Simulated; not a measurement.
# BHCl2O: molecular dynamics (part 1 of 2)

System: BHCl2O.
Method: RKS PBE0/6-31G*.

It belongs to a series of runs on one base structure; here: dynamics from the start. Figures and captions count atoms from 1; the log counts them from 0 in places.

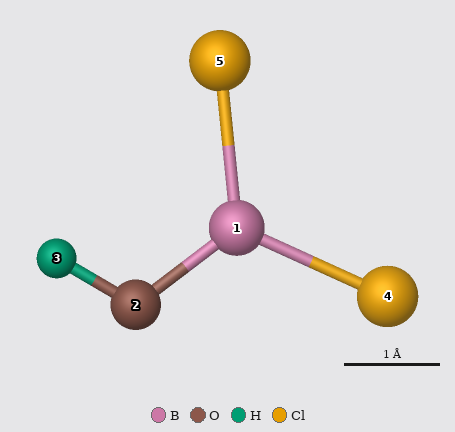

The structure as given in the input (ball-and-stick view, seen on its broad side; atoms are numbered from 1 in the order of the input).

Input
```yaml
crystal:
  periodic: [false, false, false]
  atoms:
    - { symbol: B, position_ang: [-0.013676, -0.037413, -0.002284] }
    - { symbol: O, position_ang: [0.00777, -0.112667, 1.337449] }
    - { symbol: H, position_ang: [-0.878722, -0.155746, 1.721344] }
    - { symbol: Cl, position_ang: [1.510264, 0.047514, -0.857445] }
    - { symbol: Cl, position_ang: [-1.535136, -0.023088, -0.901964] }
basis:
  gaussian: { orbitals: "6-31G*" }
hamiltonian:
  xc: pbe0
md:
  timestep: 1.0
  n_steps: 100
  ensemble: nve
  temperature: 2000.0
  initial_velocities: maxwell_boltzmann
  seed: 257011
```

Command:
```bash
dft run input.yaml --threads 1 --pin off --max-ram 2048MiB --backend cpu --events-out ev --progress --plain --runs-dir out
```

The program's output
```
Engine: dft, x86_64-unknown-linux-gnu
Functional definition: PBE0
  parameter a = 0.25
  parameter kappa = 0.804
  parameter beta = 0.06672455060314922
  exchange = (1 - a)*pbe_x(kappa = kappa, mu = beta*pi^2/3) + a*exact_x
  correlation = pbe_c(beta = beta)
717 factors; integrals over basis functions are off by at most 3.4e-4 eV
mean field evaluation 1: about -27773.4852 eV, gradient 4.1e1 eV
mean field evaluation 2: about -27768.8410 eV, gradient 6.5e1 eV
mean field evaluation 4: about -27776.2930 eV, gradient 1.1e0 eV
mean field evaluation 8: about -27776.3143 eV, gradient 1.7e-2 eV
mean field -27776.31426388 eV, -1020.7607217356 hartree, gradient 1.9e-5 eV, S^2 0.000000; 0 other end points of the search recorded, 0 dependent functions left out
the calculation of the forces begins
reference -27776.31428054 eV, -1020.7607223478 hartree; 24, 24 occupied and 46, 46 virtual orbitals, 717 factors
md step     0: t =     0.00 fs  T =  2000.0 K  F+E_penalty+E_count = -27776.31426388 eV  E_kin = 0.775560 eV  conserved = -27775.53870389 eV  (24 SCF iters)
these checks for a lower state are left out or cut short: starts, cluster_reference, orbital_swaps, neighbouring_geometries, increment
717 factors; integrals over basis functions are off by at most 2.9e-4 eV
mean field evaluation 16: about -27776.1090 eV, gradient 6.6e-2 eV
mean field -27776.12739982 eV, -1020.7538546079 hartree, gradient 1.9e-5 eV, S^2 0.000000; 0 other end points of the search recorded, 0 dependent functions left out
the calculation of the forces begins
reference -27776.12741605 eV, -1020.7538552046 hartree; 24, 24 occupied and 46, 46 virtual orbitals, 717 factors
md step     1: t =     1.00 fs  T =  1575.3 K  F+E_penalty+E_count = -27776.12739982 eV  E_kin = 0.610887 eV  conserved = -27775.51651319 eV  (28 SCF iters)
[... from here on the SCF iterations and repeated set-up lines of each step are left out, up to the last step ...]
md step     2: t =     2.00 fs  T =  1261.9 K  F+E_penalty+E_count = -27775.97736759 eV  E_kin = 0.489326 eV  conserved = -27775.48804151 eV  (28 SCF iters)
md step     3: t =     3.00 fs  T =  1632.4 K  F+E_penalty+E_count = -27776.16848908 eV  E_kin = 0.632995 eV  conserved = -27775.53549443 eV  (28 SCF iters)
md step     4: t =     4.00 fs  T =  1556.0 K  F+E_penalty+E_count = -27776.12823634 eV  E_kin = 0.603381 eV  conserved = -27775.52485556 eV  (28 SCF iters)
md step     5: t =     5.00 fs  T =  1009.6 K  F+E_penalty+E_count = -27775.89817354 eV  E_kin = 0.391492 eV  conserved = -27775.50668146 eV  (29 SCF iters)
md step     6: t =     6.00 fs  T =   617.0 K  F+E_penalty+E_count = -27775.73943170 eV  E_kin = 0.239244 eV  conserved = -27775.50018807 eV  (29 SCF iters)
md step     7: t =     7.00 fs  T =   668.3 K  F+E_penalty+E_count = -27775.76142990 eV  E_kin = 0.259169 eV  conserved = -27775.50226095 eV  (29 SCF iters)
md step     8: t =     8.00 fs  T =  1065.6 K  F+E_penalty+E_count = -27775.92793382 eV  E_kin = 0.413205 eV  conserved = -27775.51472898 eV  (28 SCF iters)
md step     9: t =     9.00 fs  T =  1302.4 K  F+E_penalty+E_count = -27776.04118281 eV  E_kin = 0.505027 eV  conserved = -27775.53615555 eV  (28 SCF iters)
md step    10: t =    10.00 fs  T =   868.0 K  F+E_penalty+E_count = -27775.85246656 eV  E_kin = 0.336581 eV  conserved = -27775.51588520 eV  (28 SCF iters)
md step    11: t =    11.00 fs  T =   642.7 K  F+E_penalty+E_count = -27775.73462300 eV  E_kin = 0.249218 eV  conserved = -27775.48540476 eV  (28 SCF iters)
md step    12: t =    12.00 fs  T =  1208.8 K  F+E_penalty+E_count = -27776.00681693 eV  E_kin = 0.468730 eV  conserved = -27775.53808687 eV  (28 SCF iters)
md step    13: t =    13.00 fs  T =  1283.2 K  F+E_penalty+E_count = -27776.02495015 eV  E_kin = 0.497593 eV  conserved = -27775.52735705 eV  (28 SCF iters)
md step    14: t =    14.00 fs  T =   800.1 K  F+E_penalty+E_count = -27775.81751118 eV  E_kin = 0.310255 eV  conserved = -27775.50725644 eV  (29 SCF iters)
md step    15: t =    15.00 fs  T =   445.1 K  F+E_penalty+E_count = -27775.67251672 eV  E_kin = 0.172588 eV  conserved = -27775.49992823 eV  (28 SCF iters)
md step    16: t =    16.00 fs  T =   541.8 K  F+E_penalty+E_count = -27775.71268638 eV  E_kin = 0.210089 eV  conserved = -27775.50259711 eV  (29 SCF iters)
md step    17: t =    17.00 fs  T =   958.7 K  F+E_penalty+E_count = -27775.89020575 eV  E_kin = 0.371747 eV  conserved = -27775.51845881 eV  (25 SCF iters)
md step    18: t =    18.00 fs  T =  1071.0 K  F+E_penalty+E_count = -27775.95772513 eV  E_kin = 0.415319 eV  conserved = -27775.54240594 eV  (28 SCF iters)
md step    19: t =    19.00 fs  T =   433.4 K  F+E_penalty+E_count = -27775.67149109 eV  E_kin = 0.168048 eV  conserved = -27775.50344281 eV  (28 SCF iters)
md step    20: t =    20.00 fs  T =   330.9 K  F+E_penalty+E_count = -27775.62230579 eV  E_kin = 0.128305 eV  conserved = -27775.49400114 eV  (28 SCF iters)
md step    21: t =    21.00 fs  T =   939.7 K  F+E_penalty+E_count = -27775.90714194 eV  E_kin = 0.364403 eV  conserved = -27775.54273874 eV  (28 SCF iters)
md step    22: t =    22.00 fs  T =   866.2 K  F+E_penalty+E_count = -27775.85650506 eV  E_kin = 0.335903 eV  conserved = -27775.52060187 eV  (28 SCF iters)
md step    23: t =    23.00 fs  T =   423.8 K  F+E_penalty+E_count = -27775.66673946 eV  E_kin = 0.164325 eV  conserved = -27775.50241431 eV  (29 SCF iters)
md step    24: t =    24.00 fs  T =   301.1 K  F+E_penalty+E_count = -27775.61528612 eV  E_kin = 0.116760 eV  conserved = -27775.49852612 eV  (29 SCF iters)
md step    25: t =    25.00 fs  T =   681.9 K  F+E_penalty+E_count = -27775.77006011 eV  E_kin = 0.264444 eV  conserved = -27775.50561594 eV  (29 SCF iters)
md step    26: t =    26.00 fs  T =  1250.7 K  F+E_penalty+E_count = -27776.01156763 eV  E_kin = 0.484978 eV  conserved = -27775.52658950 eV  (28 SCF iters)
md step    27: t =    27.00 fs  T =  1290.7 K  F+E_penalty+E_count = -27776.03822790 eV  E_kin = 0.500491 eV  conserved = -27775.53773702 eV  (28 SCF iters)
md step    28: t =    28.00 fs  T =   865.1 K  F+E_penalty+E_count = -27775.81870686 eV  E_kin = 0.335461 eV  conserved = -27775.48324586 eV  (29 SCF iters)
md step    29: t =    29.00 fs  T =  1229.7 K  F+E_penalty+E_count = -27775.99694518 eV  E_kin = 0.476865 eV  conserved = -27775.52008056 eV  (29 SCF iters)
md step    30: t =    30.00 fs  T =  1673.8 K  F+E_penalty+E_count = -27776.18686345 eV  E_kin = 0.649081 eV  conserved = -27775.53778247 eV  (28 SCF iters)
md step    31: t =    31.00 fs  T =  1364.9 K  F+E_penalty+E_count = -27776.04420575 eV  E_kin = 0.529296 eV  conserved = -27775.51490925 eV  (28 SCF iters)
md step    32: t =    32.00 fs  T =   885.2 K  F+E_penalty+E_count = -27775.84595314 eV  E_kin = 0.343273 eV  conserved = -27775.50267977 eV  (28 SCF iters)
md step    33: t =    33.00 fs  T =   742.4 K  F+E_penalty+E_count = -27775.78895497 eV  E_kin = 0.287906 eV  conserved = -27775.50104896 eV  (29 SCF iters)
md step    34: t =    34.00 fs  T =  1016.1 K  F+E_penalty+E_count = -27775.90216881 eV  E_kin = 0.394035 eV  conserved = -27775.50813374 eV  (29 SCF iters)
md step    35: t =    35.00 fs  T =  1390.7 K  F+E_penalty+E_count = -27776.06636520 eV  E_kin = 0.539293 eV  conserved = -27775.52707247 eV  (25 SCF iters)
md step    36: t =    36.00 fs  T =  1228.5 K  F+E_penalty+E_count = -27776.01249213 eV  E_kin = 0.476378 eV  conserved = -27775.53611444 eV  (28 SCF iters)
md step    37: t =    37.00 fs  T =   647.3 K  F+E_penalty+E_count = -27775.73482418 eV  E_kin = 0.250993 eV  conserved = -27775.48383134 eV  (29 SCF iters)
md step    38: t =    38.00 fs  T =   911.4 K  F+E_penalty+E_count = -27775.86943568 eV  E_kin = 0.353423 eV  conserved = -27775.51601220 eV  (28 SCF iters)
md step    39: t =    39.00 fs  T =  1378.6 K  F+E_penalty+E_count = -27776.07228371 eV  E_kin = 0.534598 eV  conserved = -27775.53768616 eV  (28 SCF iters)
md step    40: t =    40.00 fs  T =  1134.1 K  F+E_penalty+E_count = -27775.95595798 eV  E_kin = 0.439778 eV  conserved = -27775.51617973 eV  (29 SCF iters)
md step    41: t =    41.00 fs  T =   692.2 K  F+E_penalty+E_count = -27775.77164245 eV  E_kin = 0.268441 eV  conserved = -27775.50320189 eV  (29 SCF iters)
md step    42: t =    42.00 fs  T =   579.3 K  F+E_penalty+E_count = -27775.72539418 eV  E_kin = 0.224640 eV  conserved = -27775.50075383 eV  (29 SCF iters)
md step    43: t =    43.00 fs  T =   906.8 K  F+E_penalty+E_count = -27775.85910542 eV  E_kin = 0.351650 eV  conserved = -27775.50745577 eV  (29 SCF iters)
md step    44: t =    44.00 fs  T =  1367.2 K  F+E_penalty+E_count = -27776.05801862 eV  E_kin = 0.530178 eV  conserved = -27775.52784095 eV  (28 SCF iters)
md step    45: t =    45.00 fs  T =  1256.4 K  F+E_penalty+E_count = -27776.02787345 eV  E_kin = 0.487219 eV  conserved = -27775.54065465 eV  (28 SCF iters)
md step    46: t =    46.00 fs  T =   619.7 K  F+E_penalty+E_count = -27775.72350186 eV  E_kin = 0.240321 eV  conserved = -27775.48318081 eV  (28 SCF iters)
md step    47: t =    47.00 fs  T =   819.0 K  F+E_penalty+E_count = -27775.83673973 eV  E_kin = 0.317611 eV  conserved = -27775.51912883 eV  (28 SCF iters)
md step    48: t =    48.00 fs  T =  1176.7 K  F+E_penalty+E_count = -27775.99476176 eV  E_kin = 0.456313 eV  conserved = -27775.53844832 eV  (27 SCF iters)
md step    49: t =    49.00 fs  T =   805.2 K  F+E_penalty+E_count = -27775.82560198 eV  E_kin = 0.312245 eV  conserved = -27775.51335684 eV  (27 SCF iters)
md step    50: t =    50.00 fs  T =   344.1 K  F+E_penalty+E_count = -27775.63377573 eV  E_kin = 0.133426 eV  conserved = -27775.50035021 eV  (28 SCF iters)
md step    51: t =    51.00 fs  T =   332.9 K  F+E_penalty+E_count = -27775.62910941 eV  E_kin = 0.129085 eV  conserved = -27775.50002393 eV  (24 SCF iters)
md step    52: t =    52.00 fs  T =   785.3 K  F+E_penalty+E_count = -27775.81691932 eV  E_kin = 0.304508 eV  conserved = -27775.51241129 eV  (28 SCF iters)
md step    53: t =    53.00 fs  T =  1177.5 K  F+E_penalty+E_count = -27775.99522642 eV  E_kin = 0.456599 eV  conserved = -27775.53862730 eV  (25 SCF iters)
md step    54: t =    54.00 fs  T =   814.8 K  F+E_penalty+E_count = -27775.83920640 eV  E_kin = 0.315979 eV  conserved = -27775.52322691 eV  (28 SCF iters)
md step    55: t =    55.00 fs  T =   566.0 K  F+E_penalty+E_count = -27775.69854421 eV  E_kin = 0.219464 eV  conserved = -27775.47907989 eV  (28 SCF iters)
md step    56: t =    56.00 fs  T =  1277.7 K  F+E_penalty+E_count = -27776.03687069 eV  E_kin = 0.495476 eV  conserved = -27775.54139459 eV  (27 SCF iters)
md step    57: t =    57.00 fs  T =  1501.1 K  F+E_penalty+E_count = -27776.11120272 eV  E_kin = 0.582107 eV  conserved = -27775.52909533 eV  (28 SCF iters)
md step    58: t =    58.00 fs  T =  1113.2 K  F+E_penalty+E_count = -27775.93907772 eV  E_kin = 0.431682 eV  conserved = -27775.50739593 eV  (28 SCF iters)
md step    59: t =    59.00 fs  T =   851.2 K  F+E_penalty+E_count = -27775.83061944 eV  E_kin = 0.330072 eV  conserved = -27775.50054768 eV  (29 SCF iters)
md step    60: t =    60.00 fs  T =  1031.4 K  F+E_penalty+E_count = -27775.90357402 eV  E_kin = 0.399959 eV  conserved = -27775.50361536 eV  (28 SCF iters)
md step    61: t =    61.00 fs  T =  1516.7 K  F+E_penalty+E_count = -27776.10607361 eV  E_kin = 0.588154 eV  conserved = -27775.51791964 eV  (28 SCF iters)
md step    62: t =    62.00 fs  T =  1739.5 K  F+E_penalty+E_count = -27776.21368343 eV  E_kin = 0.674562 eV  conserved = -27775.53912191 eV  (28 SCF iters)
md step    63: t =    63.00 fs  T =  1235.0 K  F+E_penalty+E_count = -27775.99012452 eV  E_kin = 0.478900 eV  conserved = -27775.51122431 eV  (28 SCF iters)
md step    64: t =    64.00 fs  T =  1007.0 K  F+E_penalty+E_count = -27775.87975659 eV  E_kin = 0.390503 eV  conserved = -27775.48925357 eV  (28 SCF iters)
md step    65: t =    65.00 fs  T =  1496.7 K  F+E_penalty+E_count = -27776.11738804 eV  E_kin = 0.580388 eV  conserved = -27775.53700002 eV  (29 SCF iters)
md step    66: t =    66.00 fs  T =  1487.6 K  F+E_penalty+E_count = -27776.10088459 eV  E_kin = 0.576874 eV  conserved = -27775.52401043 eV  (28 SCF iters)
md step    67: t =    67.00 fs  T =  1023.6 K  F+E_penalty+E_count = -27775.90328006 eV  E_kin = 0.396949 eV  conserved = -27775.50633146 eV  (29 SCF iters)
md step    68: t =    68.00 fs  T =   726.8 K  F+E_penalty+E_count = -27775.78222858 eV  E_kin = 0.281854 eV  conserved = -27775.50037426 eV  (28 SCF iters)
md step    69: t =    69.00 fs  T =   867.1 K  F+E_penalty+E_count = -27775.83901732 eV  E_kin = 0.336250 eV  conserved = -27775.50276756 eV  (28 SCF iters)
md step    70: t =    70.00 fs  T =  1331.6 K  F+E_penalty+E_count = -27776.03193962 eV  E_kin = 0.516355 eV  conserved = -27775.51558495 eV  (28 SCF iters)
md step    71: t =    71.00 fs  T =  1601.0 K  F+E_penalty+E_count = -27776.15777196 eV  E_kin = 0.620821 eV  conserved = -27775.53695131 eV  (25 SCF iters)
md step    72: t =    72.00 fs  T =  1171.1 K  F+E_penalty+E_count = -27775.96903151 eV  E_kin = 0.454138 eV  conserved = -27775.51489334 eV  (28 SCF iters)
md step    73: t =    73.00 fs  T =   928.8 K  F+E_penalty+E_count = -27775.84733945 eV  E_kin = 0.360162 eV  conserved = -27775.48717768 eV  (28 SCF iters)
md step    74: t =    74.00 fs  T =  1396.9 K  F+E_penalty+E_count = -27776.07969989 eV  E_kin = 0.541681 eV  conserved = -27775.53801859 eV  (28 SCF iters)
md step    75: t =    75.00 fs  T =  1344.6 K  F+E_penalty+E_count = -27776.04710311 eV  E_kin = 0.521400 eV  conserved = -27775.52570356 eV  (28 SCF iters)
md step    76: t =    76.00 fs  T =   782.9 K  F+E_penalty+E_count = -27775.80954614 eV  E_kin = 0.303577 eV  conserved = -27775.50596955 eV  (28 SCF iters)
md step    77: t =    77.00 fs  T =   398.8 K  F+E_penalty+E_count = -27775.65383025 eV  E_kin = 0.154648 eV  conserved = -27775.49918227 eV  (28 SCF iters)
md step    78: t =    78.00 fs  T =   493.4 K  F+E_penalty+E_count = -27775.69407496 eV  E_kin = 0.191346 eV  conserved = -27775.50272900 eV  (28 SCF iters)
md step    79: t =    79.00 fs  T =   895.4 K  F+E_penalty+E_count = -27775.86748575 eV  E_kin = 0.347203 eV  conserved = -27775.52028243 eV  (29 SCF iters)
md step    80: t =    80.00 fs  T =   934.0 K  F+E_penalty+E_count = -27775.90508801 eV  E_kin = 0.362197 eV  conserved = -27775.54289130 eV  (28 SCF iters)
md step    81: t =    81.00 fs  T =   272.6 K  F+E_penalty+E_count = -27775.60124828 eV  E_kin = 0.105705 eV  conserved = -27775.49554329 eV  (28 SCF iters)
md step    82: t =    82.00 fs  T =   304.8 K  F+E_penalty+E_count = -27775.61950108 eV  E_kin = 0.118183 eV  conserved = -27775.50131800 eV  (29 SCF iters)
md step    83: t =    83.00 fs  T =   924.8 K  F+E_penalty+E_count = -27775.90099770 eV  E_kin = 0.358600 eV  conserved = -27775.54239784 eV  (28 SCF iters)
md step    84: t =    84.00 fs  T =   814.7 K  F+E_penalty+E_count = -27775.83427747 eV  E_kin = 0.315923 eV  conserved = -27775.51835422 eV  (28 SCF iters)
md step    85: t =    85.00 fs  T =   406.5 K  F+E_penalty+E_count = -27775.65961527 eV  E_kin = 0.157637 eV  conserved = -27775.50197819 eV  (28 SCF iters)
md step    86: t =    86.00 fs  T =   341.6 K  F+E_penalty+E_count = -27775.63172489 eV  E_kin = 0.132466 eV  conserved = -27775.49925884 eV  (28 SCF iters)
md step    87: t =    87.00 fs  T =   752.7 K  F+E_penalty+E_count = -27775.79905612 eV  E_kin = 0.291877 eV  conserved = -27775.50717932 eV  (28 SCF iters)
md step    88: t =    88.00 fs  T =  1291.4 K  F+E_penalty+E_count = -27776.02919605 eV  E_kin = 0.500796 eV  conserved = -27775.52839981 eV  (28 SCF iters)
md step    89: t =    89.00 fs  T =  1252.9 K  F+E_penalty+E_count = -27776.02224947 eV  E_kin = 0.485864 eV  conserved = -27775.53638504 eV  (25 SCF iters)
md step    90: t =    90.00 fs  T =   794.8 K  F+E_penalty+E_count = -27775.79086007 eV  E_kin = 0.308192 eV  conserved = -27775.48266777 eV  (29 SCF iters)
md step    91: t =    91.00 fs  T =  1136.9 K  F+E_penalty+E_count = -27775.96271140 eV  E_kin = 0.440853 eV  conserved = -27775.52185797 eV  (27 SCF iters)
md step    92: t =    92.00 fs  T =  1514.1 K  F+E_penalty+E_count = -27776.12300948 eV  E_kin = 0.587142 eV  conserved = -27775.53586796 eV  (28 SCF iters)
md step    93: t =    93.00 fs  T =  1183.0 K  F+E_penalty+E_count = -27775.97242127 eV  E_kin = 0.458744 eV  conserved = -27775.51367683 eV  (28 SCF iters)
md step    94: t =    94.00 fs  T =   728.3 K  F+E_penalty+E_count = -27775.78452629 eV  E_kin = 0.282438 eV  conserved = -27775.50208797 eV  (28 SCF iters)
md step    95: t =    95.00 fs  T =   634.0 K  F+E_penalty+E_count = -27775.74645108 eV  E_kin = 0.245840 eV  conserved = -27775.50061066 eV  (29 SCF iters)
md step    96: t =    96.00 fs  T =   970.5 K  F+E_penalty+E_count = -27775.88413001 eV  E_kin = 0.376327 eV  conserved = -27775.50780285 eV  (29 SCF iters)
md step    97: t =    97.00 fs  T =  1417.8 K  F+E_penalty+E_count = -27776.07662709 eV  E_kin = 0.549789 eV  conserved = -27775.52683833 eV  (29 SCF iters)
md step    98: t =    98.00 fs  T =  1344.7 K  F+E_penalty+E_count = -27776.05583025 eV  E_kin = 0.521452 eV  conserved = -27775.53437852 eV  (28 SCF iters)
md step    99: t =    99.00 fs  T =   902.1 K  F+E_penalty+E_count = -27775.83342595 eV  E_kin = 0.349808 eV  conserved = -27775.48361805 eV  (28 SCF iters)
these checks for a lower state are left out or cut short: starts, cluster_reference, orbital_swaps, neighbouring_geometries, increment
717 factors; integrals over basis functions are off by at most 2.9e-4 eV
mean field -27776.00768144 eV, -1020.7494550389 hartree, gradient 2.0e-5 eV, S^2 0.000000; 0 other end points of the search recorded, 0 dependent functions left out
the calculation of the forces begins
reference -27776.00769796 eV, -1020.7494556456 hartree; 24, 24 occupied and 46, 46 virtual orbitals, 717 factors
717 factors; integrals over basis functions are off by at most 2.9e-4 eV
mean field evaluation 800: about -27776.0077 eV, gradient 7.1e-2 eV
mean field -27776.00768144 eV, -1020.7494550389 hartree, gradient 2.0e-5 eV, S^2 0.000000; 1 other end points of the search recorded, 0 dependent functions left out
the calculation of the forces begins
reference -27776.00769796 eV, -1020.7494556456 hartree; 24, 24 occupied and 46, 46 virtual orbitals, 717 factors
md step   100: t =   100.00 fs  T =  1257.9 K  F+E_penalty+E_count = -27776.00768144 eV  E_kin = 0.487808 eV  conserved = -27775.51987382 eV  (25 SCF iters)
```

Run time: the PBE0/6-31G* dynamics run behind this (5 atoms in its input) took 2.3 min on one thread of Intel Xeon 6975P-C (Granite Rapids), with a peak memory of 0.14 GiB. The host was shared with other jobs. The program was a development build.
